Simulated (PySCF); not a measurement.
CBr3F, SMILES `FC(Br)(Br)Br`.

Level of theory: PBE0/def2-TZVP (PySCF), at a geometry from GFN2-xTB. No frequency check shows the geometry to be a minimum. GFN2-xTB bond lengths at metals and heavier atoms can be off by up to 0.1 Å and shapes distorted, which carries into these values.

Input

```python
import numpy as np
from pyscf import gto, scf, dft
from pyscf.scf import atom_ks, atom_hf
from scipy.linalg import block_diag

def solve(mol, dm0=None, hcore=None):
    mf = (dft.UKS if mol.spin else dft.RKS)(mol, xc='pbe0')
    mf.grids.level = 3
    mf = mf.density_fit(auxbasis='def2-universal-jkfit')
    mf.conv_tol, mf.max_cycle = 1e-8, 80
    if hcore is not None:
        mf.get_hcore = lambda *args: hcore
    mf.kernel(dm0)
    if not mf.converged:
        mf = mf.newton().run(mf.mo_coeff, mf.mo_occ, max_cycle=30)
    assert mf.converged, 'SCF not converged'
    return mf

mol = gto.M(atom='''
F     -0.00123    -0.00001     1.77022
C     -0.00050     0.00002     0.44647
Br    -0.68290    -1.71253    -0.17734
Br     1.82474     0.26474    -0.17701
Br    -1.14144     1.44779    -0.17740
''', basis='def2-tzvp', charge=0, spin=0, verbose=4)
mf = solve(mol)
mf.analyze()
# spherically averaged free atoms, for the promolecule
atm = atom_ks.get_atm_nrks(mol, xc='pbe0')
pro = block_diag(*[(atm[a[0]][2] * atm[a[0]][3]) @ atm[a[0]][2].T for a in mol._atom])
np.savez('result.npz', e=mf.e_tot, c=mf.mo_coeff, occ=mf.mo_occ, eps=mf.mo_energy, pro=pro, dip=mf.dip_moment(verbose=0), s2=mf.spin_square()[0])
```

Command:

```sh
OMP_NUM_THREADS=1 python input.py
```

The run took 37 s on 1 thread of Arm Neoverse V2 (shared host), peak memory 0.82 GiB.

Partitions, critical points and surface values were worked out afterwards from this run's density.

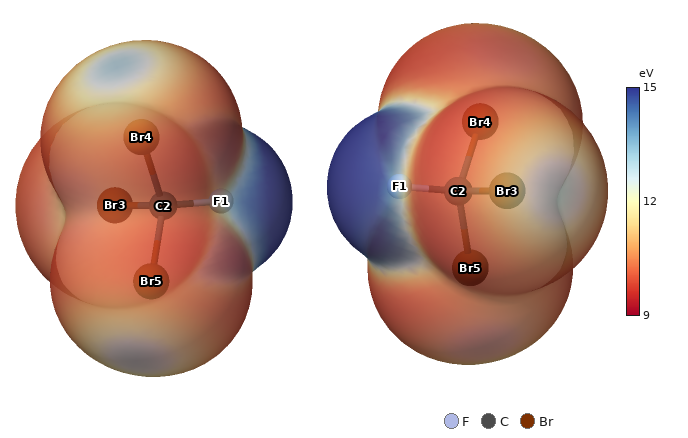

Average local ionisation energy on the surface of electron density 0.001 a.u. (back view left, front view right).

**Where are the most loosely bound electrons on this surface?**

The lowest value is 9.8 eV, 2.2 Å from Br4, and at like points elsewhere. For comparison, the highest occupied orbital lies at −8.3 eV.

**What volume does the surface enclose, and what is the dipole moment?**

About 134 Å³; the dipole moment is 0.3 D.
